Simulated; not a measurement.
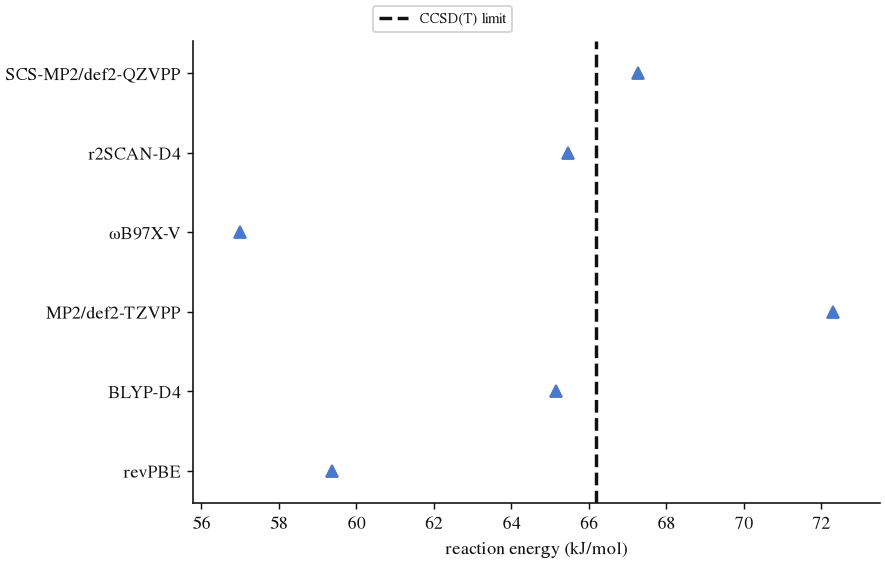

Electronic reaction energy of InHSCl₂ ([SH][In]([Cl])[Cl]) + H₂ ([H][H]) → InHCl₂ ([Cl][InH][Cl]) + H₂S (S) (SMILES in brackets) at several levels (functionals in def2-TZVPP unless a basis is named), isolated molecules at PBE0-D4 triple-zeta geometries, minima by their frequencies, no zero-point or thermal terms. The line is frozen-core CCSD(T) at the basis limit (MP2 extrapolated from triple and quadruple zeta, plus CCSD(T) less MP2 in a smaller set). No dispersion term is added to revPBE. The distance of SCS-MP2/def2-QZVPP and MP2/def2-TZVPP to the limit includes basis error. Core potentials past Kr. The limit lies 5.1 kJ/mol from CCSD(T)/def2-TZVPP, so the line itself is uncertain by a part of that.

> What do zero-point energy and temperature add?

Zero-point change 4.9 kJ/mol; at 298.15 K and 1 bar the CCSD(T) limit plus thermal terms gives an enthalpy of reaction of 67.4 and a free energy of 60.7 kJ/mol (harmonic PBE0-D4 modes, ideal gas).

> Give the values.

```
             level  kJ/mol  less CCSD(T) limit
SCS-MP2/def2-QZVPP    67.3                 1.1
         r2SCAN-D4    65.5                −0.7
           ωB97X-V    57.0                −9.2
    MP2/def2-TZVPP    72.3                 6.1
           BLYP-D4    65.2                −1.0
            revPBE    59.4                −6.8
     CCSD(T) limit    66.2                 0.0
```

Known limits of this run: outer-core shells are correlated without core-valence functions, which makes the correlated values less sure; spin-orbit coupling is left out, and with In it can shift these values.
